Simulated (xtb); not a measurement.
Run report: GaN2H4, geometry relaxation (part 1 of 4)

- system: GaN2H4, multiplicity 2
- method: GFN1-xTB (xtb 6.7.1)

The geometry comes from this level: GFN2-xTB.

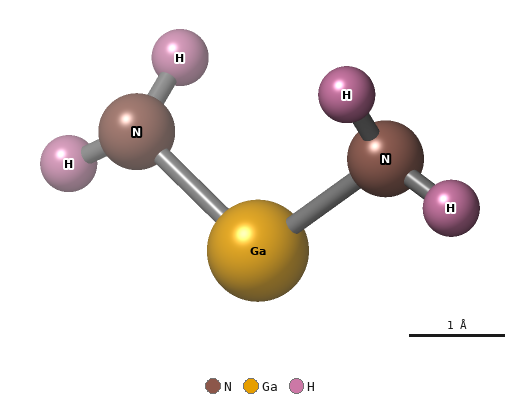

Fig. 1: The starting structure (ball-and-stick view, seen at a tilt). Sticks mark near contacts. Bond lengths as drawn: Ga–N 1.93 Å and H–N 1.02 Å.

### Input file (geom.xyz)
```
7

N     -1.30527    -0.52758    -0.70510
Ga     0.26815     0.58414    -0.82409
N      1.26787     0.44676     0.82231
H     -1.81562    -0.38072     0.16306
H     -1.99383    -0.49157    -1.45196
H      2.18041     0.88997     0.88654
H      1.39829    -0.52101     1.10924
```

Launched with:
```bash
xtb geom.xyz --ohess vtight --gfn 1 --uhf 1 > run.log 2> xtb.err
```

### Output
```
* xtb version 6.7.1
   ID    Z sym.   atoms
    1    7 N      1, 3
    2   31 Ga     2
    3    1 H      4-7

           -------------------------------------------------
          |                Calculation Setup                |
           -------------------------------------------------

          program call               : xtb geom.xyz --ohess vtight --gfn 1 --uhf 1
          coordinate file            : geom.xyz
          omp threads                :                     1

           -------------------------------------------------
          |                 G F N 1 - x T B                 |
           -------------------------------------------------

      * Hamiltonian:
        H0-scaling (s, p, d)           1.850000    2.250000    2.000000
        zeta-weighting                 0.000000
      * Dispersion:
        s8                             2.400000
        a1                             0.630000
        a2                             5.000000
        s9                             0.000000
      * Repulsion:
        kExp                           1.500000
        rExp                           1.000000
      * Coulomb:
        alpha                          2.000000
        third order                    atomic
        anisotropic                    false
      * Halogen bond correction:
        rad-scale                      1.300000
        damping                        0.440000

          ...................................................
          :                      SETUP                      :
          :.................................................:
          :  # basis functions                  26          :
          :  # atomic orbitals                  25          :
          :  # shells                           15          :
          :  # electrons                        17          :
          :  # halogen bonds                     0          :
          :  max. iterations                   250          :
          :  Hamiltonian                  GFN1-xTB          :
          :  restarted?                      false          :
          :  GBSA solvation                  false          :
          :  PC potential                    false          :
          :  electronic temp.          300.0000000     K    :
          :  accuracy                    1.0000000          :
          :  -> integral cutoff          0.2500000E+02      :
          :  -> integral neglect         0.1000000E-07      :
          :  -> SCF convergence          0.1000000E-05 Eh   :
          :  -> wf. convergence          0.2000000E-04 e    :
          :  Broyden damping             0.4000000          :
          :  net charge                          0          :
          :  unpaired electrons                  1          :
          ...................................................

 iter      E             dE          RMSdq      gap      omega  full diag
   1     -9.8852807 -0.988528E+01  0.530E+00    4.13       0.0  T
   2     -9.9117909 -0.265103E-01  0.365E+00    4.90       1.0  T
   3     -9.9126915 -0.900514E-03  0.137E+00    4.70       1.0  T
   4     -9.9132441 -0.552635E-03  0.527E-02    4.78       1.0  T
   5     -9.9132516 -0.753877E-05  0.220E-02    4.79       1.7  T
   6     -9.9132545 -0.282183E-05  0.165E-03    4.79      22.9  T
   7     -9.9132545 -0.196984E-07  0.602E-04    4.79      62.8  T
   8     -9.9132545 -0.116529E-08  0.252E-04    4.79     150.0  T
   9     -9.9132545 -0.209909E-09  0.787E-07    4.79   48022.4  T
  10     -9.9132545 -0.888178E-14  0.175E-07    4.79  100000.0  T

   *** convergence criteria satisfied after 10 iterations ***

         #    Occupation            Energy/Eh            Energy/eV
      -------------------------------------------------------------
         1        2.0000           -0.7058584             -19.2074
       ...           ...                  ...                  ...
         3        2.0000           -0.5165240             -14.0553
         4        2.0000           -0.5081366             -13.8271
         5        2.0000           -0.5074136             -13.8074
         6        2.0000           -0.4404697             -11.9858
         7        2.0000           -0.3986215             -10.8470
         8        2.0000           -0.3845708             -10.4647
         9        1.0000           -0.3157792              -8.5928 (HOMO)
        10                         -0.1398659              -3.8059 (LUMO)
        11                         -0.1018306              -2.7710
        12                         -0.0964696              -2.6251
        13                         -0.0921667              -2.5080
        14                         -0.0730871              -1.9888
       ...                                ...                  ...
        25                          0.6104621              16.6115
      -------------------------------------------------------------
                  HL-Gap            0.1759132 Eh            4.7868 eV
             Fermi-level           -0.2889988 Eh           -7.8641 eV

 SCC (total)                   0 d,  0 h,  0 min,  0.006 sec
 SCC setup                      ...        0 min,  0.000 sec (  1.445%)
 Dispersion                     ...        0 min,  0.000 sec (  0.600%)
 classical contributions        ...        0 min,  0.000 sec (  0.116%)
 integral evaluation            ...        0 min,  0.001 sec ( 22.050%)
 iterations                     ...        0 min,  0.002 sec ( 33.753%)
 molecular gradient             ...        0 min,  0.002 sec ( 38.786%)
 printout                       ...        0 min,  0.000 sec (  3.021%)

         :::::::::::::::::::::::::::::::::::::::::::::::::::::
         ::                     SUMMARY                     ::
         :::::::::::::::::::::::::::::::::::::::::::::::::::::
         :: total energy              -9.836279648120 Eh    ::
         :: gradient norm              0.040702433240 Eh/a0 ::
         :: HOMO-LUMO gap              4.786843052751 eV    ::
         ::.................................................::
         :: SCC energy                -9.913254479466 Eh    ::
         :: -> electrostatic           0.046026737780 Eh    ::
         :: repulsion energy           0.078471761635 Eh    ::
         :: dispersion energy         -0.001496930289 Eh    ::
         :: halogen bond corr.         0.000000000000 Eh    ::
         :: add. restraining           0.000000000000 Eh    ::
         :: total charge               0.000000000000 e     ::
         :::::::::::::::::::::::::::::::::::::::::::::::::::::

      -----------------------------------------------------------
     |                   =====================                   |
     |                        A N C O P T                        |
     |                   =====================                   |
     |               Approximate Normal Coordinate               |
     |                Rational Function Optimizer                |
      -----------------------------------------------------------

          ...................................................
          :                      SETUP                      :
          :.................................................:
          :   optimization level         verytight          :
          :   max. optcycles                   200          :
          :   ANC micro-cycles                  20          :
          :   degrees of freedom                15          :
          :.................................................:
          :   RF solver                   davidson          :
          :   write xtbopt.log                true          :
          :   linear?                        false          :
          :   energy convergence         0.1000000E-06 Eh   :
          :   grad. convergence          0.2000000E-03 Eh/α :
          :   maximum RF displ.          1.0000000          :
          :   Hlow (freq-cutoff)         0.1000000E-01      :
          :   Hmax (freq-cutoff)         5.0000000          :
          :   S6 in model hess.         20.0000000          :
          ...................................................

generating ANC from exact Hessian ...
Using Lindh-Hessian (1995)
 Shifting diagonal of input Hessian by    7.8411240997065656E-003
 Lowest  eigenvalues of input Hessian
    0.000000    0.000000    0.000000    0.000000    0.000000    0.000000
    0.010000    0.010741    0.012326    0.044000    0.051272    0.061124
    0.070135    0.190867    0.205616    0.384821    0.476751    1.113110
 Highest eigenvalues
    0.384821    0.476751    1.113110    1.134739    1.246460    1.248211

........................................................................
.............................. CYCLE    1 ..............................
........................................................................

 iter      E             dE          RMSdq      gap      omega  full diag
   1     -9.9132545 -0.991325E+01  0.699E-08    4.79       0.0  T
   2     -9.9132545  0.106581E-13  0.255E-08    4.79  100000.0  T
   3     -9.9132545  0.106581E-13  0.147E-08    4.79  100000.0  T
     SCC iter.                  ...        0 min,  0.001 sec
     gradient                   ...        0 min,  0.002 sec
 * total energy  :    -9.8362796 Eh     change        0.3552714E-14 Eh
   gradient norm :     0.0407024 Eh/α   predicted     0.0000000E+00 (-100.00%)
   displ. norm   :     0.2789936 α      lambda       -0.5047005E-02
   maximum displ.:     0.2511748 α      in ANC's #3, #8, #10, ...

........................................................................
.............................. CYCLE    2 ..............................
........................................................................

 iter      E             dE          RMSdq      gap      omega  full diag
   1     -9.9146449 -0.991464E+01  0.240E-01    4.89       0.0  T
   2     -9.9146801 -0.352395E-04  0.135E-01    4.91       1.0  T
   3     -9.9146802 -0.769628E-07  0.456E-02    4.91       1.0  T
   4     -9.9146811 -0.953830E-06  0.890E-04    4.91      42.5  T
   5     -9.9146811 -0.536681E-08  0.357E-04    4.91     105.9  T
   6     -9.9146811 -0.162679E-09  0.801E-05    4.91     471.6  T
   7     -9.9146811 -0.131095E-11  0.153E-05    4.91    2470.8  T
     SCC iter.                  ...        0 min,  0.001 sec
     gradient                   ...        0 min,  0.002 sec
 * total energy  :    -9.8399343 Eh     change       -0.3654650E-02 Eh
   gradient norm :     0.0195289 Eh/α   predicted    -0.2719928E-02 ( -25.58%)
   displ. norm   :     0.2445921 α      lambda       -0.2105486E-02
   maximum displ.:     0.1922019 α      in ANC's #3, #1, #10, ...

........................................................................
.............................. CYCLE    3 ..............................
........................................................................

 iter      E             dE          RMSdq      gap      omega  full diag
   1     -9.9123176 -0.991232E+01  0.228E-01    4.93       0.0  T
   2     -9.9123365 -0.188797E-04  0.131E-01    4.95       1.0  T
   3     -9.9123362  0.299303E-06  0.331E-02    4.94       1.1  T
   4     -9.9123370 -0.753375E-06  0.347E-03    4.94      10.9  T
   5     -9.9123371 -0.109439E-06  0.557E-04    4.94      67.8  T
   6     -9.9123371 -0.615046E-09  0.953E-05    4.94     396.4  T
   7     -9.9123371 -0.573763E-12  0.402E-05    4.94     940.8  T
     SCC iter.                  ...        0 min,  0.001 sec
     gradient                   ...        0 min,  0.002 sec
 * total energy  :    -9.8411489 Eh     change       -0.1214619E-02 Eh
   gradient norm :     0.0103710 Eh/α   predicted    -0.1115723E-02 (  -8.14%)
   displ. norm   :     0.0748267 α      lambda       -0.2829348E-03
   maximum displ.:     0.0481105 α      in ANC's #1, #6, #4, ...

........................................................................
.............................. CYCLE    4 ..............................
........................................................................

 iter      E             dE          RMSdq      gap      omega  full diag
   1     -9.9128647 -0.991286E+01  0.524E-02    4.94       0.0  T
   2     -9.9128648 -0.134935E-06  0.310E-02    4.94       1.2  T
   3     -9.9128649 -0.508956E-08  0.194E-03    4.94      19.5  T
   4     -9.9128649 -0.684375E-08  0.788E-04    4.94      48.0  T
   5     -9.9128649 -0.102424E-08  0.523E-04    4.94      72.2  T
   6     -9.9128649 -0.219450E-08  0.258E-05    4.94    1463.9  T
   7     -9.9128649 -0.177636E-13  0.607E-06    4.94    6229.5  T
     SCC iter.                  ...        0 min,  0.001 sec
     gradient                   ...        0 min,  0.002 sec
 * total energy  :    -9.8413581 Eh     change       -0.2091767E-03 Eh
   gradient norm :     0.0053924 Eh/α   predicted    -0.1422589E-03 ( -31.99%)
   displ. norm   :     0.1141713 α      lambda       -0.1953054E-03
   maximum displ.:     0.0922779 α      in ANC's #1, #6, #4, ...

........................................................................
.............................. CYCLE    5 ..............................
........................................................................

 iter      E             dE          RMSdq      gap      omega  full diag
   1     -9.9130996 -0.991310E+01  0.379E-02    4.91       0.0  T
   2     -9.9131000 -0.348474E-06  0.216E-02    4.90       1.7  T
   3     -9.9131000  0.496456E-10  0.435E-03    4.91       8.7  T
   4     -9.9131000 -0.110329E-07  0.103E-03    4.90      36.8  T
   5     -9.9131000 -0.676973E-08  0.461E-04    4.90      82.1  T
   6     -9.9131000 -0.124490E-08  0.185E-05    4.90    2038.2  T
   7     -9.9131000 -0.154543E-12  0.379E-06    4.90    9969.1  T
     SCC iter.                  ...        0 min,  0.001 sec
     gradient                   ...        0 min,  0.002 sec
 * total energy  :    -9.8414809 Eh     change       -0.1228470E-03 Eh
   gradient norm :     0.0032199 Eh/α   predicted    -0.9892592E-04 ( -19.47%)
   displ. norm   :     0.0583911 α      lambda       -0.4193763E-04
   maximum displ.:     0.0529037 α      in ANC's #1, #6, #3, ...

........................................................................
.............................. CYCLE    6 ..............................
........................................................................

 iter      E             dE          RMSdq      gap      omega  full diag
   1     -9.9134054 -0.991341E+01  0.689E-03    4.89       0.0  T
   2     -9.9134055 -0.949013E-07  0.244E-03    4.89      15.5  T
   3     -9.9134055 -0.249861E-08  0.140E-03    4.89      27.0  T
   4     -9.9134055 -0.264370E-09  0.161E-04    4.89     235.0  T
   5     -9.9134055  0.335785E-10  0.131E-04    4.89     288.1  T
     SCC iter.                  ...        0 min,  0.001 sec
     gradient                   ...        0 min,  0.002 sec
 * total energy  :    -9.8415118 Eh     change       -0.3084295E-04 Eh
   gradient norm :     0.0019153 Eh/α   predicted    -0.2103979E-04 ( -31.78%)
   displ. norm   :     0.0979419 α      lambda       -0.3217776E-04
   maximum displ.:     0.0953621 α      in ANC's #1, #6, #4, ...
```

Cost: the xtb run behind this (7 atoms in its input) took 0.29 s (wall time) on one thread of Arm Neoverse N1. The host was shared with other jobs, which can slow a run.
